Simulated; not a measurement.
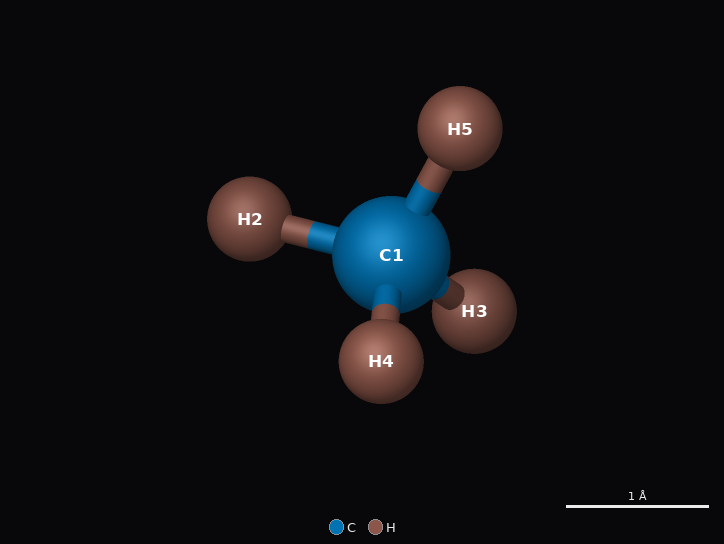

The view is orthographic, and the bar gives the scale. Computed geometry: PBE0-D4/def2-TZVP optimisation.

Reconstruct the coordinates (Å) as seen: x to the right, y up, z towards the viewer, origin at the mean of the atomic positions.

```xyz
5
CH4
C    0.00   0.00   0.00
H   -1.00   0.25  -0.35
H    0.59  -0.40  -0.83
H   -0.07  -0.75   0.79
H    0.49   0.89   0.39
```

Timing: a run of the PBE0-D4/def2-TZVP relaxation behind this (5 atoms in its input) needed 1.1 s (wall time) on 4 threads of Arm Neoverse N1. The host was shared, so the time is rough. The program was a development build.
